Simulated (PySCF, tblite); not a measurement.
# C3H9OP: protonation, NMR shifts, electronic excitations, part 3 of 3

tblite 0.8.0 and PySCF 2.14.0. Atoms count from 0. Earlier steps stand in the parts before.

### 16 Electronic excitations (C3H10OP+): TDDFT B3LYP/def2-SVPD

What the job is given:

```
{"job": {"kind": "uv", "xc": "B3LYP", "basis": "def2-SVPD", "nstates": 6, "ntriplets": 0}, "charge": 1, "multiplicity": 1}
C      1.625059    -0.024279    -0.456297
P      0.073950    -0.169059     0.422601
C     -0.983401    -1.388081    -0.328922
C     -0.735868     1.423065     0.516479
O      0.323871    -0.748941     1.892036
H      1.439333     0.306121    -1.489813
H      2.277008     0.711415     0.038332
H      2.126536    -1.003313    -0.471957
H     -1.912565    -1.469535     0.253995
H     -1.219785    -1.092120    -1.361578
H     -0.471496    -2.361526    -0.330816
H     -0.965630     1.785040    -0.497459
H     -0.078982     2.154028     1.011730
H     -1.670051     1.325853     1.089093
H      0.889409    -0.241665     2.492729
```

Method: TDDFT B3LYP/def2-SVPD, vertical, gas phase, core orbitals frozen in the response.

What it wrote:

```text
coarse grid: 12168 points
cycle   1  E = -536.3166628270  dE =  7.083e-01  |g| = 7.376e-01  |ddm| = 7.960e+00
cycle   2  E = -536.1795408815  dE =  1.371e-01  |g| = 1.121e+00  |ddm| = 2.536e+00
cycle   3  E = -536.4219398144  dE = -2.424e-01  |g| = 1.558e-01  |ddm| = 1.449e+00
cycle   4  E = -536.4271688422  dE = -5.229e-03  |g| = 3.081e-02  |ddm| = 2.676e-01
cycle   5  E = -536.4273985709  dE = -2.297e-04  |g| = 3.327e-03  |ddm| = 5.165e-02
cycle   6  E = -536.4274008385  dE = -2.268e-06  |g| = 5.612e-04  |ddm| = 7.776e-03
final grid: 110480 points
cycle   7  E = -536.5044178536  dE = -3.485e-05  |g| = 5.021e-03  |ddm| = 1.215e-01
cycle   8  E = -536.5044148731  dE =  2.980e-06  |g| = 6.186e-03  |ddm| = 1.962e-02
cycle   9  E = -536.5044241532  dE = -9.280e-06  |g| = 8.990e-04  |ddm| = 9.143e-03
cycle  10  E = -536.5044243043  dE = -1.510e-07  |g| = 9.668e-05  |ddm| = 1.056e-03
cycle  11  E = -536.5044243060  dE = -1.698e-09  |g| = 2.576e-05  |ddm| = 1.914e-04
cycle  12  E = -536.5044243062  dE = -1.939e-10  |g| = 4.645e-06  |ddm| = 8.366e-05
converged SCF energy = -536.5044243062

Static polarisability (au): isotropic 59.025, principal 55.689 60.370 61.017

Singlet excitations
state   eV       nm        f      main configurations
  1   8.3359    148.7   0.01014   H->L 0.97
  2   9.0655    136.8   0.00442   H-1->L 0.96
  3   9.2702    133.7   0.02454   H->L+1 0.92
  4   9.7896    126.6   0.00154   H-2->L 0.85, H->L+2 0.10
  5   9.9206    125.0   0.09245   H-1->L+1 0.89
  6  10.0073    123.9   0.04492   H->L+2 0.82, H-2->L 0.09
```

It took 18 s on 1 thread of Arm Neoverse V2, shared host; peak memory 0.8 GiB.

Frontier orbitals and where they lie:

| orbital | eV | atoms |
| --- | --- | --- |
| HOMO−3 | -15.88 | O4 29 %, C2 13 %, C0 12 % |
| HOMO−2 | -15.65 | O4 19 %, C3 16 %, C0 16 % |
| HOMO−1 | -14.96 | C2 21 %, O4 21 %, P1 18 % |
| HOMO | -14.37 | O4 47 %, C3 14 %, C0 14 % |
| LUMO | -4.74 | O4 25 %, P1 20 %, H14 15 % |
| LUMO+1 | -4.04 | P1 15 %, C0 14 %, C3 14 % |
| LUMO+2 | -3.19 | P1 21 %, C0 11 %, C3 11 % |

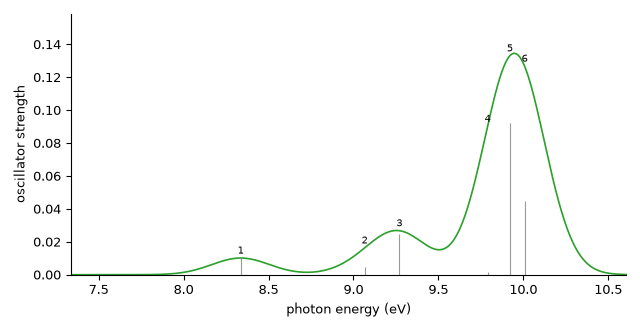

Absorption spectrum from the 6 singlet states computed; above the last one it falls off for lack of states. Lines are broadened to a width of 0.40 eV (Gaussian).

Further results of this job:

| property | computed |
| --- | --- |
| polarisability (Å³) | 8.75 |
| HOMO–LUMO gap (eV) | 9.63 |
| −ε(HOMO) (eV) | 14.37 |

### 17 Spectra of the species

What the job is given:

```
{"job": {"kind": "pa", "geom": {"xc": "PBE0", "basis": "def2-SVP", "d3": "d3bj", "grid": 1}, "hess": 1, "level": {"xc": "wB97X", "basis": "def2-TZVP", "d3": "d3bj"}, "spectra": true}, "charge": 0, "multiplicity": 1}
C      1.594185    -0.021337    -0.499766
P      0.126082    -0.172056     0.563639
C     -0.976215    -1.314560    -0.325104
C     -0.698204     1.445966     0.450443
O      0.437204    -0.596155     1.964450
H      1.343994     0.291144    -1.524010
H      2.278570     0.710930    -0.047511
H      2.104588    -0.994980    -0.526045
H     -1.923750    -1.387070     0.228217
H     -1.176502    -0.988441    -1.356145
H     -0.510422    -2.310526    -0.337462
H     -0.907782     1.738620    -0.588760
H     -0.051474     2.200152     0.921720
H     -1.639501     1.400548     1.017039
```

What it wrote:

```text
nmr CP(C)(C)=O +0: GIAO PBE0/pcSseg-1 NMR shielding, non-relativistic, gas phase
uv CP(C)(C)=O +0: TDDFT B3LYP/def2-SVPD, vertical, gas phase, core orbitals frozen in the response
nmr C[P+](C)(C)O +1: GIAO PBE0/pcSseg-1 NMR shielding, non-relativistic, gas phase
uv C[P+](C)(C)O +1: TDDFT B3LYP/def2-SVPD, vertical, gas phase, core orbitals frozen in the response
```

Wall time 52 s (1 thread of Arm Neoverse V2, shared host); peak memory 0.8 GiB.

This step only lists the spectra that were run on the species above.

### 18 Single point (C3H9OP): wB97X-D3(BJ)/def2-SVPD

Geometry: PBE0-D3(BJ)/def2-SVP.

The job, as its differences from that of step 17:

```diff
@@ -1,2 +1,2 @@
-{"job": {"kind": "pa", "geom": {"xc": "PBE0", "basis": "def2-SVP", "d3": "d3bj", "grid": 1}, "hess": 1, "level": {"xc": "wB97X", "basis": "def2-TZVP", "d3": "d3bj"}, "spectra": true}, "charge": 0, "multiplicity": 1}
+{"job": {"kind": "sp", "xc": "wB97X", "basis": "def2-SVPD", "d3": "d3bj", "grid": 2}, "charge": 0, "multiplicity": 1}
 C      1.594185    -0.021337    -0.499766
```

What it wrote:

```text
coarse grid: 11552 points
cycle   1  E = -535.9933657961  dE =  6.430e-01  |g| = 8.593e-01  |ddm| = 5.136e+00
cycle   2  E = -535.8467602877  dE =  1.466e-01  |g| = 1.261e+00  |ddm| = 2.157e+00
cycle   3  E = -536.1549218104  dE = -3.082e-01  |g| = 5.262e-02  |ddm| = 1.048e+00
cycle   4  E = -536.1556625560  dE = -7.407e-04  |g| = 2.446e-02  |ddm| = 2.065e-01
cycle   5  E = -536.1558191552  dE = -1.566e-04  |g| = 3.486e-03  |ddm| = 4.816e-02
cycle   6  E = -536.1558238808  dE = -4.726e-06  |g| = 6.023e-04  |ddm| = 1.098e-02
final grid: 105112 points
cycle   7  E = -536.2290674939  dE = -1.840e-05  |g| = 4.965e-03  |ddm| = 5.618e-02
cycle   8  E = -536.2290651150  dE =  2.379e-06  |g| = 6.334e-03  |ddm| = 1.360e-02
cycle   9  E = -536.2290725731  dE = -7.458e-06  |g| = 3.851e-04  |ddm| = 6.062e-03
cycle  10  E = -536.2290726074  dE = -3.429e-08  |g| = 1.209e-04  |ddm| = 1.030e-03
cycle  11  E = -536.2290726117  dE = -4.302e-09  |g| = 1.251e-05  |ddm| = 4.119e-04
converged SCF energy = -536.2290726117
```

Run time: 7.8 s. Hardware: 1 thread of Arm Neoverse V2, shared host; peak memory 0.67 GiB.

### 19 Single point (C₃H₁₀OP+): wB97X-D3(BJ)/def2-SVPD

Geometry: PBE0-D3(BJ)/def2-SVP.

What the job is given:

```
{"job": {"kind": "sp", "xc": "wB97X", "basis": "def2-SVPD", "d3": "d3bj", "grid": 2}, "charge": 1, "multiplicity": 1}
C      1.625059    -0.024279    -0.456297
P      0.073950    -0.169059     0.422601
C     -0.983401    -1.388081    -0.328922
C     -0.735868     1.423065     0.516479
O      0.323871    -0.748941     1.892036
H      1.439333     0.306121    -1.489813
H      2.277008     0.711415     0.038332
H      2.126536    -1.003313    -0.471957
H     -1.912565    -1.469535     0.253995
H     -1.219785    -1.092120    -1.361578
H     -0.471496    -2.361526    -0.330816
H     -0.965630     1.785040    -0.497459
H     -0.078982     2.154028     1.011730
H     -1.670051     1.325853     1.089093
H      0.889409    -0.241665     2.492729
```

What it wrote:

```text
coarse grid: 12168 points
cycle   1  E = -536.4435847479  dE =  9.365e-01  |g| = 6.033e-01  |ddm| = 6.558e+00
cycle   2  E = -536.4644289777  dE = -2.084e-02  |g| = 5.812e-01  |ddm| = 2.687e+00
cycle   3  E = -536.5267689223  dE = -6.234e-02  |g| = 7.124e-02  |ddm| = 9.547e-01
cycle   4  E = -536.5277752660  dE = -1.006e-03  |g| = 2.151e-02  |ddm| = 1.662e-01
cycle   5  E = -536.5278952221  dE = -1.200e-04  |g| = 2.954e-03  |ddm| = 5.923e-02
cycle   6  E = -536.5278982177  dE = -2.996e-06  |g| = 6.237e-04  |ddm| = 1.193e-02
final grid: 110480 points
cycle   7  E = -536.6000578777  dE = -2.093e-05  |g| = 4.357e-03  |ddm| = 7.476e-02
cycle   8  E = -536.6000582210  dE = -3.433e-07  |g| = 4.417e-03  |ddm| = 1.508e-02
cycle   9  E = -536.6000618171  dE = -3.596e-06  |g| = 3.670e-04  |ddm| = 4.557e-03
cycle  10  E = -536.6000618461  dE = -2.896e-08  |g| = 1.200e-04  |ddm| = 1.059e-03
cycle  11  E = -536.6000618503  dE = -4.224e-09  |g| = 1.250e-05  |ddm| = 3.494e-04
converged SCF energy = -536.6000618503
```

Run time: 8.7 s. Hardware: 1 thread of Arm Neoverse V2, shared host; peak memory 0.68 GiB.

### 20 Protonation: wB97X-D3(BJ)/def2-SVPD

This step combines the energies above: geometries from PBE0-D3(BJ)/def2-SVP, zero-point and thermal terms from PBE0-D3(BJ)/def2-SVP.

What the job is given:

```
{"job": {"kind": "pa", "geom": {"xc": "PBE0", "basis": "def2-SVP", "d3": "d3bj", "grid": 1}, "hess": 1, "level": {"xc": "wB97X", "basis": "def2-SVPD", "d3": "d3bj"}}, "charge": 0, "multiplicity": 1}
C      1.594185    -0.021337    -0.499766
P      0.126082    -0.172056     0.563639
C     -0.976215    -1.314560    -0.325104
C     -0.698204     1.445966     0.450443
O      0.437204    -0.596155     1.964450
H      1.343994     0.291144    -1.524010
H      2.278570     0.710930    -0.047511
H      2.104588    -0.994980    -0.526045
H     -1.923750    -1.387070     0.228217
H     -1.176502    -0.988441    -1.356145
H     -0.510422    -2.310526    -0.337462
H     -0.907782     1.738620    -0.588760
H     -0.051474     2.200152     0.921720
H     -1.639501     1.400548     1.017039
```

Output (the driver's rows laid out field by field):

```text
protonation site by site, wB97X-D3(BJ)/def2-SVPD // PBE0-D3(BJ)/def2-SVP

row 1
  formula                 C3H10OP
  charge                  1
  multiplicity            1
  smiles                  C[P+](C)(C)O
  kept                    yes
  pieces                  1
  point_group             Cs
  atom                    4
  element                 O
  electronic              974.03
  enthalpy                948.65
  free_energy             920.95
  share_gas               1.0
```

Wall time 17 s (1 thread of Arm Neoverse V2, shared host); peak memory 0.68 GiB.

Energy given off on adding a proton (kJ/mol, gas phase, 298 K for the thermal columns):

| site | product | electronic | enthalpy | free energy |
| --- | --- | --- | --- | --- |
| O4 | C[P+](C)(C)O | 974.0 | 948.6 | 921.0 |

### 21 Results

The summary covers parts 1 to 3.

```
                                                               quantity                        value
                              strongest single infrared mode (GFN2-xTB)        1260 cm⁻¹, 261 km/mol
                                           zero-point energy (GFN2-xTB)                71.5 kcal/mol
                                                            point group                          C3v
                                   rotational constants (main isotopes)         3.71, 3.71, 3.56 GHz
                     proton affinity (−ΔH), O4 (wB97X-D3(BJ)/def2-TZVP)                 937.7 kJ/mol
13C shifts against TMS (PBE0/pcSseg-1, means over atoms taken as alike)                     19.7 ppm
 1H shifts against TMS (PBE0/pcSseg-1, means over atoms taken as alike)                     1.14 ppm
                               31P shifts against H3PO4 (PBE0/pcSseg-1)                     -0.3 ppm
                                 17O shifts against H2O (PBE0/pcSseg-1)                    114.6 ppm
                                       lowest singlet (B3LYP/def2-SVPD)  6.45 eV (192 nm), f = 0.030
                               brightest single state of those computed  state 2, 6.45 eV, f = 0.030
                     proton affinity (−ΔH), O4 (wB97X-D3(BJ)/def2-SVPD)                 948.6 kJ/mol
```

No mode is imaginary among the 36: a minimum at this level. The strongest single mode, at 1260 cm⁻¹, moves mainly O4 and P1. Unscaled tight-binding wavenumbers are off by several per cent, some by more. Its intensities can rank the bands wrongly. Relaxing lowered the energy by 0.059 eV in 3 steps; the close pair that moved most is P1–O4, from 1.468 to 1.496 Å (PBE0/def2-SVP). The proton affinity (−ΔH) at O4 is 937.7 kJ/mol at wB97X-D3(BJ)/def2-TZVP; zero-point and thermal terms move it by -25.4 kJ/mol from the electronic value. At PBE0/pcSseg-1: Shielding is most anisotropic at P1 (span 237 ppm, paramagnetic term -654 ppm). The first singlet state (HOMO→LUMO 0.99) lies at 6.45 eV and is weak; of the 6 states computed, the strongest absorption comes from states 1 to 2 together at 6.45 eV.
